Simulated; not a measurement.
## (ZnS)1(BeTe)2 [001] superlattice, started as zinc blende: phonon inputs changed

Wanted: the effect of changed and faulty phonon settings on (ZnS)1(BeTe)2 [001] superlattice, started as zinc blende.

Program: an electronic-structure code. Level of theory: DFT PBE, scalar-relativistic, plane waves, PAW. Results are calculated unless marked as measured.

The structure was built from a prototype and need not be the compound's stable phase.

In doubt: the program warns that the response may not be converged on this k-mesh, which bears on the force constants and all frequencies.

## (1) The starting structure

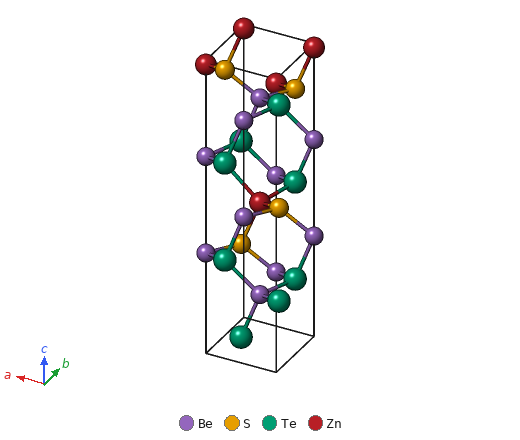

The starting structure, seen from a free direction (beryllium purple, sulfur orange, tellurium teal, zinc red). This picture shows the conventional cell, with its axes. Some periodic images of atoms are drawn too.

## (2) Zone-centre response

The cell comes from relaxations at this level that are not shown. The zone centre is the only wavevector solved here; it holds the modes that light can see, as far as symmetry allows. The response to a homogeneous field gives the Born charges and the dielectric tensor, and its change with displacement the Raman tensors.

Input file input.yaml:

```yaml
crystal:
  lattice:
    - [2.805113269, 2.805113269, 0.0]
    - [-2.7774965984, 2.7774965984, 0.0]
    - [2.7913049337, 0.0138083353, 8.3943020177]
  atoms:
    - { symbol: Be, position: [0.3423293271, 0.6576706729, 0.3153413458] }
    - { symbol: Be, position: [0.6714676646, 0.3285323354, 0.6570646708] }
    - { symbol: S, position: [0.4058144959, 0.0941855041, 0.1883710082] }
    - { symbol: Te, position: [0.7570929784, 0.7429070216, 0.4858140432] }
    - { symbol: Te, position: [0.0879794653, 0.4120205347, 0.8240410693] }
    - { symbol: Zn, position: [-0.0146839313, 0.0146839313, 0.0293678626] }
kpoints:
  mp_grid: { grid: [8, 8, 8] }
hamiltonian:
  xc: pbe
scf:
  occupations: { method: fixed }
output:
  eigenvalues: true
phonons:
  method: dfpt
  dielectric: true
  rigid_motions: translations
  raman: true
```

On the command line:

```console
dft run input.yaml --threads 8 --pin off --max-ram 14336MiB --backend cpu --events-out ev --progress --plain --runs-dir out
```

Numbers of over 12 decimals in the logs are rounded to 6 here.

What it wrote:

```text
Warning: crystal.symmetry: narrowed to the stabiliser of the run's FFT grids — unitary ops 4 → 1. A phonons.method: dfpt run fills in the rows of the dynamical matrix that it does not solve by its symmetry operations, which is exact only for operations that map its FFT grids onto themselves: filled in by any other, the frequencies could depend on the order in which like atoms are typed, or, by more than the grids' own error, on where the crystal sits among the grids' points. Excluded: 3 operations. The run can therefore solve more perturbations, solve them on more k-points, or both, and cost more. [rest of the remark cut]
Engine: dft, aarch64-unknown-linux-gnu
Pseudopotentials: kind: paw
Pseudopotential: Be, paw, valence charge 2, recommended cutoff 420 eV (normal), Be.paw
Pseudopotential: S, paw, valence charge 6, recommended cutoff 420 eV (normal), S.paw
Pseudopotential: Te, paw, valence charge 16, recommended cutoff 420 eV (normal), Te.paw
Pseudopotential: Zn, paw, valence charge 12, recommended cutoff 420 eV (normal), Zn.paw
Functional definition: PBE
  parameter kappa = 0.804
  parameter beta = 0.066725
  exchange = pbe_x(kappa = kappa, mu = beta*pi^2/3)
  correlation = pbe_c(beta = beta)
Crystal: 6 atoms, lattice volume = 130.803 Å³
Basis set: ecut = 420 eV, 2565 PW (Γ), exchange–correlation on 54×54×120 points (8 copies of the dense FFT grid, shifted against one another)
Bands: 33, of which v1, the nominal top of the filled ones, is band 27 counted from 1 (26 counted from 0)
Symmetry: 4 space group operations
k-points: 260 of 512 (irreducible under 1 space group operation, time reversal used)
Non-local potential: Be, projectors of the file, l = 0: 2, l = 1: 2, l = 2: 1
Non-local potential: S, projectors of the file, l = 0: 2, l = 1: 2, l = 2: 2
Non-local potential: Te, projectors of the file, l = 0: 2, l = 1: 2, l = 2: 2, l = 3: 2
Non-local potential: Zn, projectors of the file, l = 0: 2, l = 1: 2, l = 2: 3, l = 3: 1
PAW form: soft (Blöchl's): semilocal exchange-correlation on the pseudo side does not see the compensation charge
PAW one-centre angular grid: Be, 110 points (default); XC on 64 Gauss nodes
PAW one-centre angular grid: S, 110 points (default); XC on 64 Gauss nodes
PAW one-centre angular grid: Te, 590 points (default); XC on 64 Gauss nodes
PAW one-centre angular grid: Zn, 590 points (default); XC on 64 Gauss nodes
Initial density: superposition of atomic densities (neutral atoms: chi_scale 0, normalization atom), corrected by the library's trained network
Initial wavefunctions: pseudopotential atomic-orbital guess
Functional: x = pbe(κ = 0.804, μ = 0.219515), c = pbe(β = 0.066725)
SCF iter   1: F=—  HF=-18369.536543 eV  |F-HF|=—  |Δ(HF+E_count)|=         —  Δρ=1.03e-3  dr2=5.10e-3  ethr=1.77e-3  ⟨swp⟩=5.2  Hψ=33571  notcnv=0  defer=983
preconditioner: auto → Resta (q_TF=auto, 2.354 Å⁻¹)  ε∞=4.8  [insulator: Δε(μ)=1.743 eV  Ē_g=9.671 eV  n_scr=26 (ndim 8)  ℏωp=18.9 eV  f_vac=0.014  ε∞_Penn≈4.8]
SCF iter   2: F=—  HF=-18369.535316 eV  |F-HF|=—  |Δ(HF+E_count)|=   1.23e-3  Δρ=6.03e-4  dr2=1.59e-3  ethr=9.44e-6  ⟨swp⟩=3.7  Hψ=20019  notcnv=0  defer=1040
SCF iter   3: F=—  HF=-18369.535183 eV  |F-HF|=—  |Δ(HF+E_count)|=   1.34e-4  Δρ=2.46e-4  dr2=1.26e-4  ethr=2.95e-6  ⟨swp⟩=2.1  Hψ=10951  notcnv=0  defer=1040
SCF iter   4: F=—  HF=-18369.535223 eV  |F-HF|=—  |Δ(HF+E_count)|=   4.07e-5  Δρ=1.16e-4  dr2=2.74e-5  ethr=2.34e-7  ⟨swp⟩=2.0  Hψ=11341  notcnv=0  defer=1016
SCF iter   5: F=—  HF=-18369.535240 eV  |F-HF|=—  |Δ(HF+E_count)|=   1.66e-5  Δρ=3.72e-5  dr2=2.06e-6  ethr=5.08e-8  ⟨swp⟩=2.0  Hψ=12608  notcnv=0  defer=608
SCF iter   6: F=—  HF=-18369.535244 eV  |F-HF|=—  |Δ(HF+E_count)|=   4.27e-6  Δρ=4.45e-5  dr2=1.49e-6  ethr=3.81e-9  ⟨swp⟩=2.0  Hψ=12578  notcnv=0  defer=442
SCF iter   7: F=—  HF=-18369.535244 eV  |F-HF|=—  |Δ(HF+E_count)|=   5.09e-7  Δρ=1.07e-5  dr2=1.21e-7  ethr=2.76e-9  ⟨swp⟩=2.0  Hψ=11187  notcnv=0  defer=442
SCF iter   8: F=—  HF=-18369.535244 eV  |F-HF|=—  |Δ(HF+E_count)|=   6.37e-8  Δρ=2.48e-6  dr2=9.57e-9  ethr=2.24e-10  ⟨swp⟩=2.0  Hψ=12083  notcnv=0  defer=442
SCF iter   9: F=—  HF=-18369.535244 eV  |F-HF|=—  |Δ(HF+E_count)|=   7.52e-9  Δρ=5.79e-7  dr2=6.16e-10  ethr=1.77e-11  ⟨swp⟩=2.0  Hψ=12572  notcnv=0  defer=442
SCF iter  10: F=-18369.535244 eV  HF=-18369.535244 eV  |F-HF|=2.18e-11  |Δ(HF+E_count)|=  7.79e-10  Δρ=1.09e-7  dr2=2.44e-11  ethr=1.00e-12  ⟨swp⟩=14.9  Hψ=60076  notcnv=0
SCF 1 converged in 10 iterations: F = -18369.535244 eV  dr2 = 2.44e-11
  greatest PAW one-centre occupation: 0.998 electrons in one spin orbital (limit 2), on the Te atom at site 4 (counted from 0), in its partial waves of l = 2
NSCF: frozen V_eff on 4 k-points
DFPT response loops at Γ: preconditioner auto → Resta (q_TF=auto, 2.354 Å⁻¹)  ε∞=5.9 (no band partly filled); β = 1.00, the filter's whole step (`scf.mixing.beta` (0.50) is not read by the response loops at its default; to damp them type it under 1.00, their step now; it binds the ground state too); Broyden in place of MSR1
── the response to a field inside a basis, on 10×10×8 k-points: an SCF that follows is theirs, and a resumed run solves both again ──
Bands: 28, of which v1, the nominal top of the filled ones, is band 27 counted from 1 (26 counted from 0)
k-points: 400
Initial density: handed on by an earlier stage of this run
Initial wavefunctions: pseudopotential atomic-orbital guess (no wavefunctions were taken with the density)
Eigensolver: Dense (400 Hₖ)
SCF iter   1: F=—  HF=-18369.506200 eV  |F-HF|=—  |Δ(HF+E_count)|=         —  Δρ=1.76e-4  dr2=1.58e-5  ethr=1.00e-1
preconditioner: auto → Resta (q_TF=auto, 2.354 Å⁻¹)  ε∞=6.2  [insulator: Δε(μ)=2.017 eV  Ē_g=8.340 eV  n_scr=26 (ndim 8)  ℏωp=18.9 eV  f_vac=0.015  ε∞_Penn≈6.2]
SCF iter   2: F=—  HF=-18369.506211 eV  |F-HF|=—  |Δ(HF+E_count)|=   1.11e-5  Δρ=1.22e-4  dr2=8.99e-6  ethr=2.94e-8
SCF iter   3: F=—  HF=-18369.506217 eV  |F-HF|=—  |Δ(HF+E_count)|=   5.49e-6  Δρ=6.12e-5  dr2=2.69e-6  ethr=1.66e-8
SCF iter   4: F=—  HF=-18369.506215 eV  |F-HF|=—  |Δ(HF+E_count)|=   1.93e-6  Δρ=8.13e-6  dr2=9.79e-8  ethr=4.98e-9
SCF iter   5: F=—  HF=-18369.506215 eV  |F-HF|=—  |Δ(HF+E_count)|=   1.30e-7  Δρ=3.53e-6  dr2=2.17e-8  ethr=1.81e-10
SCF iter   6: F=—  HF=-18369.506215 eV  |F-HF|=—  |Δ(HF+E_count)|=   1.51e-8  Δρ=1.12e-6  dr2=1.70e-9  ethr=4.02e-11
SCF iter   7: F=-18369.506215 eV  HF=-18369.506215 eV  |F-HF|=1.71e-10  |Δ(HF+E_count)|=   2.39e-9  Δρ=2.63e-7  dr2=9.16e-11  ethr=3.15e-12
SCF 1 converged in 7 iterations: F = -18369.506215 eV  dr2 = 9.16e-11
[...]
E_smearing   = -0.000000  (= −TS)
  E_closure    = 0.000000  (closes the sum)
  Σ components = -18369.535244   (vs F -18369.535244, Δ=0.00e0)
--- Band table (eV; the first three rows and the last of 260) ---
  k-point 0: bands = [... 23 lower, 5.3049, 6.5056, 6.7872, 7.1828, 8.8920, 9.3596, 10.0123, 10.3754, ... 2 higher]
  k-point 1: bands = [... 23 lower, 5.3368, 6.3431, 6.7240, 7.1341, 8.9489, 9.3941, 10.0593, 10.3366, ... 2 higher]
  k-point 2: bands = [... 23 lower, 5.4189, 5.9466, 6.5582, 7.0135, 9.0002, 9.5213, 10.0498, 10.4530, ... 2 higher]
  k-point 259: bands = [... 23 lower, 3.7728, 3.9501, 4.3301, 4.4904, 9.1119, 9.5336, 10.7022, 10.9737, ... 2 higher]
--- Phonons (Γ-DFPT): 18 representative perturbations + reference, on 260 of 512 k-points (Σ response iterations 68) ---
  ASR residual: 1.427e-4 → 0.000e0 eV/Å²; symmetrization residual: 3.027e-6 eV/Å²
  The last average, over the group as it would stand without the narrowing to the FFT grids, took up to 5.612e-6 eV/Å² of the zone centre's force constants
  ASR residual per site (eV/Å²): 1.43e-4 3.96e-5 9.22e-5 1.17e-5 4.32e-5 3.78e-5
  Γ frequencies (cm⁻¹): 0.00 0.00 0.00 71.50 78.00 91.99 133.70 142.63 177.21 180.55 260.91 261.46 310.45 437.02 437.88 460.89 473.11 523.15
  ε∞ (high-frequency dielectric tensor):
        7.136634    -0.089869    -0.000000
       -0.089869     7.136634    -0.000000
       -0.000000    -0.000000     7.229948
  ε⁰ (static dielectric tensor: ions relaxed, cell fixed):
        9.942328    -0.706191    -0.000000
       -0.706191     9.942328    -0.000000
       -0.000000    -0.000000     9.386807
  ε⁰ − ε∞ (ionic part):
        2.805694    -0.616322    -0.000000
       -0.616322     2.805694    -0.000000
       -0.000000    -0.000000     2.156859
  softest optical mode at Γ: 71.50 cm⁻¹; the repairs (sum rule, projections) moved no ω² at Γ by more than (3.16 cm⁻¹)²
  Born effective charges Z* (e; rows j = field, columns β = displacement):
    site 0:
         1.80206   -0.16760   -0.00000
        -0.16760    1.80206    0.00000
        -0.00000    0.00000    1.58068
    site 1:
         1.28563    0.09140   -0.00000
         0.09140    1.28563    0.00000
        -0.00000    0.00000    1.27466
    site 2:
        -2.34586    0.13612    0.00000
         0.13612   -2.34586   -0.00000
         0.00000   -0.00000   -2.04747
    site 3:
        -1.30510   -0.07032    0.00000
        -0.07032   -1.30510    0.00000
         0.00000    0.00000   -1.43897
    site 4:
        -1.38257   -0.00694    0.00000
        -0.00694   -1.38257    0.00000
         0.00000    0.00000   -1.64297
    site 5:
         1.94584    0.01734   -0.00000
         0.01734    1.94584   -0.00000
        -0.00000   -0.00000    2.27407
  Z* charge neutrality: 1.526e-2 e pre-enforcement
  solved inside a basis spanned on kpoints, on 10×10×8 k-points transformed towards the longest dipole: ε∞ is read to err by 3.3e-2, Z* by 2.1e-2 e (field_mesh: kpoints solves on kpoints); Z* is corrected for what the basis lacks
  Raman tensors (in the event stream and the table raman_tensors.tsv): an entry may err by 1.5e1 Å², one of the second-order susceptibility by 2.1e1 pm/V (basis, points and sum rule); their sum over the sites missed zero by 9.681e-4 Å² ahead of its enforcement
  optical modes at Γ without the LO–TO term, one row a degenerate level:
      ω (cm⁻¹)  modes    IR ((D/Å)²/amu)  static Raman (Å⁴/amu)  depolarisation
         71.50      1             0.0338                 6.2837           0.750
         78.00      1             0.0989                11.7709           0.750
         91.99      1             0.0640                 0.0381           0.750
        133.70      1             0.1100                 2.4234           0.179
        142.63      1             0.0415                16.6148           0.750
        177.21      1             0.7901               120.9200           0.040
        180.55      1             1.0713                 0.6567           0.750
        260.91      1             3.1642                 9.0826           0.241
        261.46      1             3.0074                 3.4864           0.750
        310.45      1            13.6239                 3.2693           0.750
        437.02      1             0.2644                31.3030           0.750
        437.88      1             5.1751               226.0628           0.750
        460.89      1            13.8233               219.4136           0.750
        473.11      1            12.1911               378.0941           0.158
        523.15      1             0.0041               409.5371           0.077
  optical modes at Γ + LO–TO along q̂ = [1.0000, 0.0000, 0.0000]:
      ω (cm⁻¹)  modes    IR ((D/Å)²/amu)  static Raman (Å⁴/amu)  depolarisation
         71.67      1             0.0246                 6.3963           0.750
         78.52      1             0.0789                11.2231           0.750
         92.29      1             0.0579                 0.0565           0.750
        133.70      1             0.1100                 2.4234           0.179
        142.74      1             0.0251                16.9727           0.750
        177.21      1             0.7901               120.9200           0.040
        182.85      1             0.7137                 0.3398           0.750
        260.91      1             3.1642                 9.0826           0.241
        265.24      1             2.9286                 4.4539           0.750
        331.89      1            11.7079                 0.5260           0.750
        437.06      1             0.3931                36.8164           0.750
        441.93      1             6.5266               210.6115           0.750
        473.11      1            12.1911               378.0941           0.158
        484.28      1            14.7472               344.6966           0.750
        523.15      1             0.0041               409.5371           0.077
  optical modes at Γ + LO–TO along q̂ = [0.0000, 1.0000, 0.0000]:
      ω (cm⁻¹)  modes    IR ((D/Å)²/amu)  static Raman (Å⁴/amu)  depolarisation
         71.67      1             0.0246                 6.3963           0.750
         78.52      1             0.0789                11.2231           0.750
         92.29      1             0.0579                 0.0565           0.750
        133.70      1             0.1100                 2.4234           0.179
        142.74      1             0.0251                16.9727           0.750
        177.21      1             0.7901               120.9200           0.040
        182.85      1             0.7137                 0.3398           0.750
        260.91      1             3.1642                 9.0826           0.241
        265.24      1             2.9286                 4.4539           0.750
        331.89      1            11.7079                 0.5260           0.750
[...]
optical modes at Γ + LO–TO along q̂ = [0.0000, 0.0000, 1.0000]:
      ω (cm⁻¹)  modes    IR ((D/Å)²/amu)  static Raman (Å⁴/amu)  depolarisation
[...]
134.35      1             0.0552                 1.5705           0.278
        142.63      1             0.0415                16.6148           0.750
        180.55      1             1.0713                 0.6567           0.750
        180.95      1             0.4438               124.5939           0.046
        261.46      1             3.0074                 3.4864           0.750
        272.66      1             2.4127                 7.8477           0.492
        310.45      1            13.6239                 3.2693           0.750
        437.02      1             0.2644                31.3030           0.750
        437.88      1             5.1751               226.0628           0.750
        460.89      1            13.8233               219.4136           0.750
        502.69      1            13.3228               525.3832           0.185
        523.17      1             0.0249               424.7242           0.069
[key lines of the parts left out:]
SCF converged after 10 iterations
Free energy (F): -18369.535244 eV
Fermi energy:    7.182817 eV
```

Elapsed: 29 min, on 8 threads of Arm Neoverse V2, shared host; peak memory 7 GiB.

The column dr2 measures how far the density is from self-consistency, as an energy; F and HF (Harris–Foulkes) agree once it is small.

This step gave:

```yaml
gap_on_the_k_mesh: 1.709 eV
volume_per_atom: 21.80 Å³
sum_rule_residual_before_enforcement: 1.43e-4 eV/Å²
miss_of_the_charge_sum_rule: 0.01526 e
estimated_error_of_the_dielectric_tensor: 0.03254
estimated_error_of_the_born_charges: 0.02069 e
point_group: mm2
highest_optical_mode_at_the_zone_centre_no_lo_to_term: 523.1 cm⁻¹
lowest_optical_zone_centre_mode: 71.5 cm⁻¹
mean_high_frequency_dielectric_constant: 7.168
largest_born_charge_third_of_the_trace: -2.246 e
mean_static_dielectric_constant: 9.757
top_of_the_zone_centre_spectrum_with_the_field: 523.2 cm⁻¹
```

Without the LO-TO term. Patterns of degenerate modes are one choice out of their space. Modes at Γ, with each element's share of the kinetic energy:

| mode | frequency (cm⁻¹) | symmetry | Be % | S % | Te % | Zn % |
| --- | --- | --- | --- | --- | --- | --- |
| 1 | 0.0 | acoustic | 5 | 9 | 69 | 18 |
| 2 | 0.0 | acoustic | 5 | 9 | 69 | 18 |
| 3 | 0.0 | acoustic | 5 | 9 | 69 | 18 |
| 4 | 71.5 | B1 | 4 | 2 | 73 | 22 |
| 5 | 78.0 | B2 | 4 | 7 | 54 | 35 |
| 6 | 92.0 | B2 | 3 | 3 | 65 | 30 |
| 7 | 133.7 | A1 | 1 | 0 | 84 | 15 |
| 8 | 142.6 | B1 | 21 | 65 | 14 | 0 |
| 9 | 177.2 | A1 | 2 | 15 | 39 | 45 |
| 10 | 180.6 | B1 | 1 | 1 | 38 | 60 |
| 11 | 260.9 | A1 | 3 | 71 | 4 | 22 |
| 12 | 261.5 | B2 | 2 | 79 | 2 | 17 |
| 13 | 310.4 | B1 | 75 | 24 | 0 | 0 |
| 14 | 437.0 | B2 | 94 | 2 | 5 | 0 |
| 15 | 437.9 | B1 | 94 | 0 | 6 | 0 |
| 16 | 460.9 | B2 | 93 | 1 | 5 | 0 |
| 17 | 473.1 | A1 | 93 | 3 | 3 | 0 |
| 18 | 523.1 | A1 | 96 | 3 | 1 | 0 |

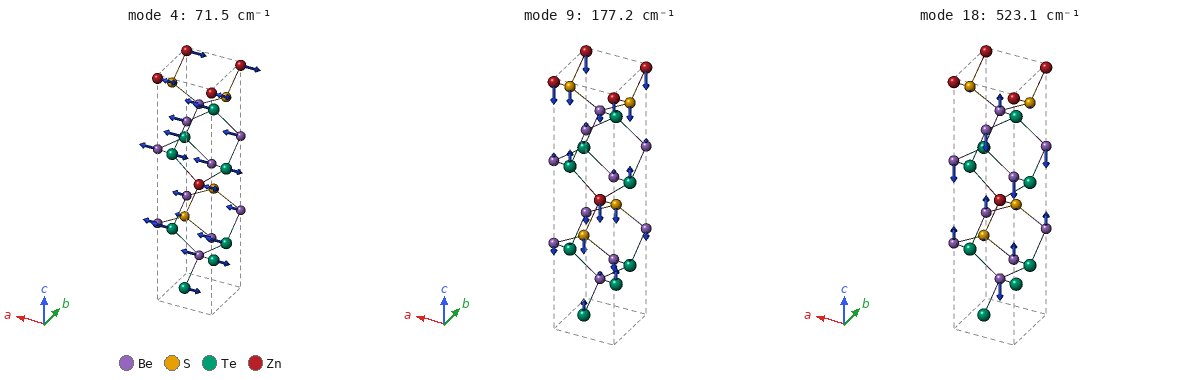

Displacement patterns of modes 4, 9 and 18 at Γ; arrows are exaggerated. Some periodic images of atoms are drawn too.

Before it was imposed, the acoustic sum rule was missed by 1.4e-4 eV/Å² and the charge sum rule by 0.015 e. Small misses are needed for a sound result but don't prove that mesh and cutoff are converged. The lowest optical mode is real, 71.5 cm⁻¹.

The log warns of the k mesh: “the force constants stand on the 8×8×8 k-mesh, whose period is 11.35 times the interband length at k = (0.0000, 0.0000, 0.0000), direct gap 1.709 eV, under 14: take them and everything formed from them as unconverged”.

## (3) Test: a key typed from memory

The change under test: a key typed from memory. Against the base run the input also has no field response, no Raman tensors and a cap on SCF iterations.

Changes to input.yaml since step 2:

```diff
@@ -18,2 +18,3 @@
   occupations: { method: fixed }
+  max_iter: 70
 output:
@@ -22,4 +23,2 @@
   method: dfpt
-  dielectric: true
-  rigid_motions: translations
-  raman: true
+  nq: [2, 2, 2]
```

What it wrote:

```text
Error: YAML parse error: error: line 24 column 3: unknown field `nq`, expected one of method, supercell, amplitude, qpath, qmesh, interpolated_qmesh, qpoints, eigenvectors, temperatures, dr2_threshold, exx_dynamical_matrix_threshold, symmetry_images, mixed_precision, dielectric, raman, dynamical_quadrupoles, non_analytic_term, field_mesh, carrier_screening, isolated, response_accuracy, lo_to_directions, rigid_motions [...]
  --> <input>:24:3
   |
22 | phonons:
23 |   method: dfpt
24 |   nq: [2, 2, 2]
   |   ^ unknown field `nq`, expected one of method, supercell, amplitude, qpath, qmesh, interpolated_qmesh, qpoints, eigenvectors, temperatures, dr2_threshold, exx_dynamical_matrix_threshold, symmetry_images, mixed_precision, dielectric, raman, dynamical_quadrupoles, non_analytic_term, field_mesh, carrier_screening, isolated, response_accuracy, lo_to_directions, rigid_motions, displaced_sites, displacement_patterns, masses, electron_phonon_deformation_potentials, third_order, lattice_thermal_conductivity, electrical_resistivity, superconductivity, electron_phonon_force_constants, electron_occupations, carrier_mobility, self_consistent, thermal_expansion, commensurate_couplings
```

Wall time 0.02 s (8 threads); peak memory 0.022 GiB.

The input was rejected at the start.

The program's message: “Error: YAML parse error: error: line 24 column 3: unknown field `nq`, expected one of method, supercell, amplitude, qpath, qmesh, interpolated_qmesh, qpoints, eigenvectors, temperatures, dr2_threshold …”

A key was misspelt on purpose.

(Part 1 of 2 ends here.)

[Logs are printed without paths, hosts, clocks, repeated set-up lines and the standing remarks that a program may print on its own settings, such as how far it seeks lower states.]

[Hosts, paths, dates, database ids (printed as entryN), source tags and the programs' standing remarks are cut or masked in the printed files.]
